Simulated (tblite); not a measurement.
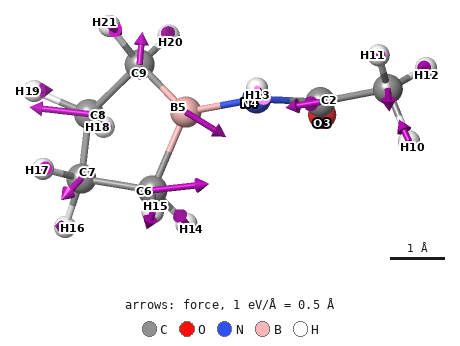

Starting geometry of C6H12BNO with the computed forces as purple arrows. The picture is a ball-and-stick view, seen at a tilt.

Level of theory: GFN2-xTB geometry optimisation, gas phase in tblite. 

> Is this structure relaxed? If not, where do the atoms go?

It isn't relaxed: the largest force vector, on the O atom, is 2.78 eV/Å. The final displacements follow the starting forces only in part (cosine between the two patterns 0.32). After 148 geometry steps the energy has fallen by 1.281 eV. The O atom moves most after the best rigid fit: 1.95 Å. By element the largest moves are O 1.95 Å, H 1.72 Å, N 0.67 Å, C 0.63 Å, B 0.51 Å. Some distances before and after: B–N 1.525 → 1.416 Å, H–N 1.067 → 1.012 Å, C–C 1.490 → 1.538 Å, C–N 1.422 → 1.382 Å. Among the angles between lasting bonds that change: B–C–H 105.2° → 116.6°, C–N–B 119.2° → 127.0°, C–C–H 104.2° → 111.9°. Among other motions, torsion angles change about B–N by about 85°, C–C by about 35°.

Cost: the GFN2-xTB geometry optimisation behind this (21 atoms in its input) needed 1.8 s of wall time on one thread of Arm Neoverse N1, with a peak memory of 0.18 GiB. The host was shared with other jobs.
